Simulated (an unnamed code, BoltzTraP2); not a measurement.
# KAgF2 (invented, alpha-NaFeO2 type): deformation potentials from strained cells

What does a small strain do to the gap and valleys of KAgF2 (invented, alpha-NaFeO2 type)? The cell was relaxed beforehand at this level; its volume lies 1.1 % over that of the starting entry.

Main program and level: unnamed code; DFT PBE, scalar-relativistic, plane waves, PAW.

**1. Starting point**

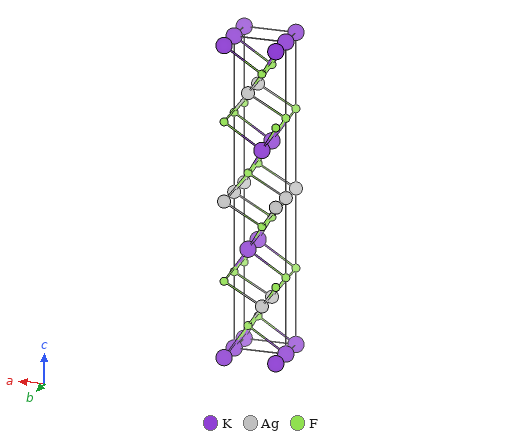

The starting structure, seen from a free direction (potassium purple, silver light grey, fluorine green). 1×2×1 cells are drawn. This picture shows the conventional cell, with its axes. Bonds to atoms that aren't drawn are left out. Some periodic images of atoms are drawn too.

Coordinates:

```cif
data_structure
_symmetry_space_group_name_H-M 'P 1'
_symmetry_Int_Tables_number 1
_cell_length_a 6.2767
_cell_length_b 6.2767
_cell_length_c 6.2767
_cell_angle_alpha 34.460
_cell_angle_beta 34.460
_cell_angle_gamma 34.460
_cell_volume 70.63
loop_
_atom_site_label
_atom_site_type_symbol
_atom_site_fract_x
_atom_site_fract_y
_atom_site_fract_z
_atom_site_occupancy
K1 K 0.00000 0.00000 0.00000 1
Ag2 Ag 0.50000 0.50000 0.50000 1
F3 F 0.24458 0.24458 0.24458 1
F4 F 0.75542 0.75542 0.75542 1
```

**2. Tighter thresholds**

The runs that follow take small differences, which need a base closer to rest than an ordinary relaxation gives.

File input.yaml:

```yaml
crystal:
  lattice:
    - [1.8591995496, 1.0734091964, 5.898168424]
    - [-1.8591995496, 1.0734091964, 5.898168424]
    - [0.0, -2.1468188849, 5.8981683344]
  atoms:
    - { symbol: K, position: [1.0, 0.0, 0.0] }
    - { symbol: Ag, position: [0.5, 0.5, 0.5] }
    - { symbol: F, position: [0.2445780475, 0.2445780475, 0.2445780475] }
    - { symbol: F, position: [0.7554219525, 0.7554219525, 0.7554219525] }
kpoints:
  mp_grid: { grid: [9, 9, 9] }
hamiltonian:
  xc: pbe
scf:
  occupations: { method: fixed }
output:
  forces: true
  stress: true
  eigenvalues: true
relax:
  adjacent_minimum: "off"
  f_tol: 0.001
  max_steps: 60
  cell: { stress_tol: 0.01 }
```

Command:

```sh
dft run input.yaml --threads 2 --pin off --max-ram 5120MiB --backend cpu --events-out ev --progress --plain --runs-dir out
```

Numbers of over 12 decimals in the logs are rounded to 6 here.

What it wrote:

```text
[...]
cell:  # Å, volume = 70.6637 Å³
    - [1.860183, 1.073977, 5.895145]
    - [-1.860183, 1.073977, 5.895145]
    - [0, -2.147954, 5.895145]
  atoms:
    - { symbol: K, position: [1.0, -5.551115123125783e-17, 1.1102230246251565e-16] }
    - { symbol: Ag, position: [0.5, 0.5, 0.5] }
    - { symbol: F, position: [0.244564, 0.244564, 0.244564] }
    - { symbol: F, position: [0.755436, 0.755436, 0.755436] }
[key lines of the parts left out:]
SCF converged after 5 iterations
Free energy (F): -10746.760055 eV
Fermi energy:    5.157527 eV
P = ⅓ Tr σ = 0.0000 GPa (0.000 kbar)
```

The job ended after 14 s (2 threads of Arm Neoverse V2, shared host; peak memory 0.43 GiB).

Little changed from the start: no atom moved by 0.005 Å and no cell edge by 0.1 %.

Numbers from this step:

```yaml
free_energy: -10746.7601 eV
pressure: 2.65e-5 GPa
energy_per_atom: -2686.6900 eV
volume_per_atom: 17.67 Å³
vbm_k: 0.1111, 0.1111, -0.3333
cbm_k: 0, 0, 0
gap_on_the_ground_state_mesh: 1.799 eV
direct_gap_on_the_ground_state_mesh: 1.877 eV
```

**3. Effective masses**

Central differences along 13 directions give the curvature at each extremum. Two step lengths are used, which the caption names.

File input.yaml:

```yaml
crystal:
  lattice:
    - [1.8601827251, 1.0739768331, 5.8951448324]
    - [-1.8601827251, 1.0739768331, 5.8951448324]
    - [0.0, -2.1479541582, 5.8951447428]
  atoms:
    - { symbol: K, position: [1.0, 0.0, 0.0] }
    - { symbol: Ag, position: [0.5, 0.5, 0.5] }
    - { symbol: F, position: [0.2445644565, 0.2445644565, 0.2445644565] }
    - { symbol: F, position: [0.7554355435, 0.7554355435, 0.7554355435] }
kpoints:
  mp_grid: { grid: [9, 9, 9] }
hamiltonian:
  xc: pbe
scf:
  occupations: { method: gaussian, width: 0.01 }
  n_extra_bands: 10
output:
  eigenvalues: true
  eigenstates:
    kpoints:
      - [0.0, 0.0, 0.0]
      - [0.002368458, -0.002368458, 0.0]
      - [0.00136743, 0.00136743, -0.00273486]
      - [0.007505932, 0.007505932, 0.007505931]
      - [0.002641672, -0.000707834, -0.001933838]
      - [0.000707834, -0.002641672, 0.001933838]
      - [0.006982248, 0.003632742, 0.005307495]
      - [-0.003632742, -0.006982248, -0.005307495]
      [... 151 more points cut here ...]
checkpoint:
  read: start.run
  write: ck
  compress: false
  write_wavefunctions: false
  write_every: 100000
```

What it wrote:

```text
Warning: checkpoint.read: basis.xc_grid differs: saved 2, current 1 (points along each axis for each point of the dense box; where the key is left out runs that use forces, runs that use the stress, dielectric runs by a finite field, finite-displacement phonons, runs of phonons.displacement_patterns under a GGA or a meta-GGA, phonons by method: dfpt, dielectric runs by the response, runs on support functions, runs on [...]
[...]
--- Band table (eV; the first three rows and the last of 85) ---
  k-point 0: bands = [... 17 lower, 4.1357, 4.2673, 5.0793, 5.0793, 6.9565, 11.9562, 12.4134, 14.7814, ... 6 higher]
  k-point 1: bands = [... 17 lower, 4.1906, 4.2898, 5.0720, 5.0834, 7.2815, 11.9731, 12.6099, 14.6824, ... 6 higher]
  k-point 2: bands = [... 17 lower, 4.2967, 4.3485, 4.9950, 5.0999, 8.0796, 11.9918, 13.1417, 14.6071, ... 6 higher]
  k-point 84: bands = [... 17 lower, 4.1922, 4.2723, 5.0509, 5.1281, 8.0313, 10.3470, 13.1234, 14.3356, ... 6 higher]
[key lines of the parts left out:]
SCF converged after 3 iterations
Free energy (F): -10746.760120 eV
Fermi energy:    6.057043 eV
```

Elapsed: 8.3 s, on 2 threads; peak memory 0.41 GiB.

This step gave:

| Item | Value |
| --- | --- |
| gap | 1.796 eV |
| least direct gap at the extrema | 1.877 eV |

Principal masses from central differences at 0.008 and 0.03 1/Å; none where several bands meet, where no mass tensor could be fitted or where the gap at the point is too small for a parabola. Band extrema:

```
      band  point    k1    k2    k3  valleys in the zone  degeneracy  E - E_VBM (eV)  direct gap there (eV)  m1 (m_e)  m2 (m_e)  m3 (m_e)  DOS mass of one valley (m_e)  conductivity mass (m_e)  non-parabolicity (1/eV)
conduction      Γ     0     0     0                    1           1           1.796                  1.877     0.535     0.536     0.609                         0.559                    0.558                        -
   valence      L     0     0  -0.5                    3           1               0                  5.382      2.49      6.27      44.8                          8.88                     5.14                        -
   valence      T  -0.5  -0.5  -0.5                    1           2         -0.0182                  2.733         -         -         -                             -                        -                        -
```

The refined gap is 1.796 eV, within a few meV of the value on the ground-state mesh.

**4. Strained cell: uniform, +0.5 %**

Uniform scaling of the cell gives the volume potentials and the stiffness against it.

The cell differs from the one that the last finished run ended in (a 6.274 → 6.306 Å, b 6.274 → 6.306 Å, c 6.274 → 6.306 Å).

File input.yaml:

```yaml
crystal:
  lattice:
    - [1.8694836387, 1.0793467173, 5.9246205566]
    - [-1.8694836387, 1.0793467173, 5.9246205566]
    - [0.0, -2.1586939289, 5.9246204665]
  atoms:
    - { symbol: K, position: [1.0, 0.0, 0.0] }
    - { symbol: Ag, position: [0.5, 0.5, 0.5] }
    - { symbol: F, position: [0.2445644565, 0.2445644565, 0.2445644565] }
    - { symbol: F, position: [0.7554355435, 0.7554355435, 0.7554355435] }
kpoints:
  mp_grid: { grid: [9, 9, 9] }
hamiltonian:
  xc: pbe
scf:
  occupations: { method: gaussian, width: 0.01 }
  n_extra_bands: 7
output:
  forces: true
  stress: true
  eigenvalues: true
  eigenstates:
    kpoints: [[0.0, 0.0, 0.0], [0.0, 0.0, 0.5], [0.0, 0.5, 0.0], [0.5, 0.0, 0.0]]
  write_potential: true
  volumetric_format: npy
relax:
  adjacent_minimum: "off"
  f_tol: 0.002
  max_steps: 30
```

What it wrote:

```text
[...]
--- Relaxed structure (3 steps of the walk, 3 accepted, 0 SCFs on fresh bases) ---
  F+E_penalty+E_count = -10746.75808489 eV   max|allowed force component| = 1.092e-5 eV/Å
  atoms:
    - { symbol: K, position: [1.0, -5.551115123125783e-17, 0.0] }
    - { symbol: Ag, position: [0.500000, 0.500000, 0.500000] }
    - { symbol: F, position: [0.244472, 0.244472, 0.244472] }
    - { symbol: F, position: [0.755528, 0.755528, 0.755528] }
[key lines of the parts left out:]
SCF converged after 5 iterations
Free energy (F): -10746.758085 eV
Fermi energy:    5.868281 eV
P = ⅓ Tr σ = -0.5889 GPa (-5.889 kbar)
```

Wall time 12 s (2 threads); peak memory 0.43 GiB.

No atom moved by 0.005 Å in the relaxation.

From the run's Fermi level; bands 1 to 21 are filled. Levels at the listed points:

```csv
k1,k2,k3,band 19 (eV),band 20 (eV),band 21 (eV),band 22 (eV),band 23 (eV),band 24 (eV)
0,0,0,-1.774,-0.9754,-0.9754,0.9019,5.875,6.329
0,0,0.5,-1.627,-1.109,-0.8994,4.438,5.433,5.88
0,0.5,0,-1.627,-1.109,-0.8994,4.438,5.433,5.88
0.5,0,0,-1.627,-1.109,-0.8994,4.438,5.433,5.88
```

The pressure is -0.59 GPa.

**5. Strained cell: uniform, -0.5 %**

The same strain reversed: the difference of the two runs gives the linear term.

The cell differs from the one that the last finished run ended in (a 6.306 → 6.243 Å, b 6.306 → 6.243 Å, c 6.306 → 6.243 Å).

input.yaml: that of step 4 with these lines changed.

```diff
@@ -2,5 +2,5 @@
   lattice:
-    - [1.8694836387, 1.0793467173, 5.9246205566]
-    - [-1.8694836387, 1.0793467173, 5.9246205566]
-    - [0.0, -2.1586939289, 5.9246204665]
+    - [1.8508818115, 1.0686069489, 5.8656691083]
+    - [-1.8508818115, 1.0686069489, 5.8656691083]
+    - [0.0, -2.1372143874, 5.8656690191]
   atoms:
```

What it wrote:

```text
[...]
Crystal: 4 atoms, lattice volume = 69.609 Å³
Basis set: ecut = 420 eV, 1381 PW (Γ), FFT grids on a1−a2, a2, −a2+a3, exchange–correlation on 50×90×50 points (8 copies of the dense FFT grid, shifted against one another)
Bands: 28, of which v1, the nominal top of the filled ones, is band 21 counted from 1 (20 counted from 0)
Symmetry: 12 space group operations
[...]
--- Relaxed structure (3 steps of the walk, 3 accepted, 0 SCFs on fresh bases) ---
  F+E_penalty+E_count = -10746.75798858 eV   max|allowed force component| = 6.209e-6 eV/Å
  atoms:
    - { symbol: K, position: [1.000000, 5.551115123125783e-17, 0.0] }
    - { symbol: Ag, position: [0.500000, 0.500000, 0.500000] }
    - { symbol: F, position: [0.244651, 0.244651, 0.244651] }
    - { symbol: F, position: [0.755349, 0.755349, 0.755349] }
[key lines of the parts left out:]
SCF converged after 4 iterations
Free energy (F): -10746.757989 eV
Fermi energy:    6.250286 eV
P = ⅓ Tr σ = 0.6381 GPa (6.381 kbar)
```

Run time: 12 s. Hardware: 2 threads; peak memory 0.43 GiB.

No atom moved by 0.005 Å in the relaxation.

From the run's Fermi level; bands 1 to 21 are filled. Levels at the listed points:

| k1 | k2 | k3 | band 19 (eV) | band 20 (eV) | band 21 (eV) | band 22 (eV) | band 23 (eV) | band 24 (eV) |
| --- | --- | --- | --- | --- | --- | --- | --- | --- |
| 0 | 0 | 0 | -1.806 | -0.9804 | -0.9804 | 0.8972 | 5.924 | 6.382 |
| 0 | 0 | 0.5 | -1.646 | -1.107 | -0.8946 | 4.534 | 5.42 | 5.889 |
| 0 | 0.5 | 0 | -1.646 | -1.107 | -0.8946 | 4.534 | 5.42 | 5.889 |
| 0.5 | 0 | 0 | -1.646 | -1.107 | -0.8946 | 4.534 | 5.42 | 5.889 |

The pressure is 0.64 GPa.

**6. Strained cell: along x, +0.5 %**

A stretch along x gives the potentials and stresses for that axis.

input.yaml: that of step 5 with these lines changed.

```diff
@@ -2,5 +2,5 @@
   lattice:
-    - [1.8508818115, 1.0686069489, 5.8656691083]
-    - [-1.8508818115, 1.0686069489, 5.8656691083]
-    - [0.0, -2.1372143874, 5.8656690191]
+    - [1.8694836387, 1.0739768331, 5.8951448324]
+    - [-1.8694836387, 1.0739768331, 5.8951448324]
+    - [0.0, -2.1479541582, 5.8951447428]
   atoms:
```

What it wrote:

```text
[...]
Crystal: 4 atoms, lattice volume = 71.017 Å³
Basis set: ecut = 420 eV, 1407 PW (Γ), FFT grids on a1−a2, a2, −a2+a3, exchange–correlation on 50×90×50 points (8 copies of the dense FFT grid, shifted against one another)
Bands: 28, of which v1, the nominal top of the filled ones, is band 21 counted from 1 (20 counted from 0)
Symmetry: 4 space group operations
[...]
--- Relaxed structure (4 steps of the walk, 4 accepted, 0 SCFs on fresh bases) ---
  F+E_penalty+E_count = -10746.75978609 eV   max|allowed force component| = 1.522e-3 eV/Å
  atoms:
    - { symbol: K, position: [1.0, 0.0, 0.0] }
    - { symbol: Ag, position: [0.500000, 0.500000, 0.500000] }
    - { symbol: F, position: [0.245545, 0.245545, 0.242438] }
    - { symbol: F, position: [0.754455, 0.754455, 0.757562] }
[key lines of the parts left out:]
SCF converged after 5 iterations
Free energy (F): -10746.759786 eV
Fermi energy:    5.995941 eV
P = ⅓ Tr σ = -0.2049 GPa (-2.049 kbar)
```

Wall time 38 s (2 threads); peak memory 0.56 GiB; 75 s of CPU time.

Relaxation path:

| step | energy less that of the first step (eV) | largest force component (eV/Å) |
| --- | --- | --- |
| 1 | 0.0000 | 0.0064 |
| 2 | 0.0000 | 0.0045 |
| 3 | 0.0000 | 0.0024 |
| 4 | -0.0001 | 0.0015 |

The run keeps the 4 symmetry operations that it works with, so distortions that break them were not tested.

The relaxed structure:

```cif
data_structure
_symmetry_space_group_name_H-M 'P 1'
_symmetry_Int_Tables_number 1
_cell_length_a 6.2770
_cell_length_b 6.2770
_cell_length_c 6.2743
_cell_angle_alpha 34.529
_cell_angle_beta 34.529
_cell_angle_gamma 34.655
_cell_volume 71.02
loop_
_atom_site_label
_atom_site_type_symbol
_atom_site_fract_x
_atom_site_fract_y
_atom_site_fract_z
_atom_site_occupancy
K1 K 0.00000 0.00000 0.00000 1
Ag2 Ag 0.50000 0.50000 0.50000 1
F3 F 0.24554 0.24554 0.24244 1
F4 F 0.75446 0.75446 0.75756 1
```

From the run's Fermi level; bands 1 to 21 are filled. Levels at the listed points:

| k1 | k2 | k3 | band 19 (eV) | band 20 (eV) | band 21 (eV) | band 22 (eV) | band 23 (eV) | band 24 (eV) |
| --- | --- | --- | --- | --- | --- | --- | --- | --- |
| 0 | 0 | 0 | -1.787 | -0.9916 | -0.9672 | 0.898 | 5.891 | 6.358 |
| 0 | 0 | 0.5 | -1.639 | -1.104 | -0.9129 | 4.48 | 5.428 | 5.896 |
| 0 | 0.5 | 0 | -1.638 | -1.12 | -0.8956 | 4.45 | 5.427 | 5.871 |
| 0.5 | 0 | 0 | -1.638 | -1.12 | -0.8956 | 4.45 | 5.427 | 5.871 |

From the first step to the last the energy fell by 0.000 eV, and the largest move was 0.007 Å (F3 and 1 other atom alike).

**7. Strained cell: along x, -0.5 %**

The opposite sign, so that central differences cancel the even orders.

input.yaml: that of step 6 with these lines changed.

```diff
@@ -2,4 +2,4 @@
   lattice:
-    - [1.8694836387, 1.0739768331, 5.8951448324]
-    - [-1.8694836387, 1.0739768331, 5.8951448324]
+    - [1.8508818115, 1.0739768331, 5.8951448324]
+    - [-1.8508818115, 1.0739768331, 5.8951448324]
     - [0.0, -2.1479541582, 5.8951447428]
```

What it wrote:

```text
[...]
Crystal: 4 atoms, lattice volume = 70.310 Å³
Basis set: ecut = 420 eV, 1395 PW (Γ), FFT grids on a1−a2, a2, −a2+a3, exchange–correlation on 50×90×50 points (8 copies of the dense FFT grid, shifted against one another)
Bands: 28, of which v1, the nominal top of the filled ones, is band 21 counted from 1 (20 counted from 0)
Symmetry: 4 space group operations
[...]
--- Relaxed structure (4 steps of the walk, 4 accepted, 0 SCFs on fresh bases) ---
  F+E_penalty+E_count = -10746.75975748 eV   max|allowed force component| = 1.869e-4 eV/Å
  atoms:
    - { symbol: K, position: [1.0, 5.551115123125783e-17, 0.0] }
    - { symbol: Ag, position: [0.500000, 0.500000, 0.500000] }
    - { symbol: F, position: [0.243694, 0.243694, 0.246526] }
    - { symbol: F, position: [0.756306, 0.756306, 0.753474] }
[key lines of the parts left out:]
SCF converged after 5 iterations
Free energy (F): -10746.759757 eV
Fermi energy:    6.126451 eV
P = ⅓ Tr σ = 0.2123 GPa (2.123 kbar)
```

It took 39 s on 2 threads; peak memory 0.56 GiB.

Step by step:

```csv
step,energy less that of the first step (eV),largest force component (eV/Å)
1,0.0000,0.0063
2,0.0000,0.0044
3,0.0000,0.0022
4,0.0000,0.0002
```

The run keeps the 4 symmetry operations that it works with, so distortions that break them were not tested.

Final coordinates:

```xyz
4
Lattice="1.8509 1.0740 5.8951 -1.8509 1.0740 5.8951 0.0000 -2.1480 5.8951" Properties=species:S:1:pos:R:3 pbc="T T T"
K     1.8509    1.0740    5.8951
Ag    0.0000    0.0000    8.8427
F     0.0000   -0.0061    4.3265
F     0.0000    0.0061   13.3589
```

From the run's Fermi level; bands 1 to 21 are filled. Levels at the listed points:

| k1 | k2 | k3 | band 19 (eV) | band 20 (eV) | band 21 (eV) | band 22 (eV) | band 23 (eV) | band 24 (eV) |
| --- | --- | --- | --- | --- | --- | --- | --- | --- |
| 0 | 0 | 0 | -1.801 | -0.997 | -0.9733 | 0.8928 | 5.9 | 6.349 |
| 0 | 0 | 0.5 | -1.641 | -1.12 | -0.8903 | 4.482 | 5.419 | 5.866 |
| 0 | 0.5 | 0 | -1.637 | -1.105 | -0.9054 | 4.512 | 5.418 | 5.89 |
| 0.5 | 0 | 0 | -1.637 | -1.105 | -0.9054 | 4.512 | 5.418 | 5.89 |

From the first step to the last the energy fell by 0.000 eV, and the largest move was 0.006 Å (F4 and 1 other atom alike).

**8. Strained cell: along z, +0.5 %**

A stretch along z gives the potentials and stresses for that axis.

The cell differs from the one that the last finished run ended in (a 6.272 → 6.302 Å, b 6.272 → 6.302 Å, c 6.274 → 6.302 Å).

input.yaml: that of step 7 with these lines changed.

```diff
@@ -2,5 +2,5 @@
   lattice:
-    - [1.8508818115, 1.0739768331, 5.8951448324]
-    - [-1.8508818115, 1.0739768331, 5.8951448324]
-    - [0.0, -2.1479541582, 5.8951447428]
+    - [1.8601827251, 1.0739768331, 5.9246205566]
+    - [-1.8601827251, 1.0739768331, 5.9246205566]
+    - [0.0, -2.1479541582, 5.9246204665]
   atoms:
```

What it wrote:

```text
[...]
Crystal: 4 atoms, lattice volume = 71.017 Å³
Basis set: ecut = 420 eV, 1417 PW (Γ), FFT grids on a1−a2, a2, −a2+a3, exchange–correlation on 50×90×50 points (8 copies of the dense FFT grid, shifted against one another)
Bands: 28, of which v1, the nominal top of the filled ones, is band 21 counted from 1 (20 counted from 0)
Symmetry: 12 space group operations
[...]
--- Relaxed structure (2 steps of the walk, 2 accepted, 0 SCFs on fresh bases) ---
  F+E_penalty+E_count = -10746.75972768 eV   max|allowed force component| = 1.720e-3 eV/Å
  atoms:
    - { symbol: K, position: [1.0, 1.1102230246251565e-16, -5.551115123125783e-17] }
    - { symbol: Ag, position: [0.500000, 0.500000, 0.500000] }
    - { symbol: F, position: [0.244643, 0.244643, 0.244643] }
    - { symbol: F, position: [0.755357, 0.755357, 0.755357] }
[key lines of the parts left out:]
SCF converged after 5 iterations
Free energy (F): -10746.759728 eV
Fermi energy:    5.992442 eV
P = ⅓ Tr σ = -0.1948 GPa (-1.948 kbar)
```

Run time: 8.6 s. Hardware: 2 threads; peak memory 0.43 GiB.

[end of part 1 of 2]

[Launcher and loader lines and one remark on files are left out of these logs.]

[Logs are printed without paths, hosts, clocks, repeated set-up lines and the standing remarks that a program may print on its own settings, such as how far it seeks lower states.]

[Hosts, paths, dates, database ids (printed as entryN), source tags and the programs' standing remarks are cut or masked in the printed files.]
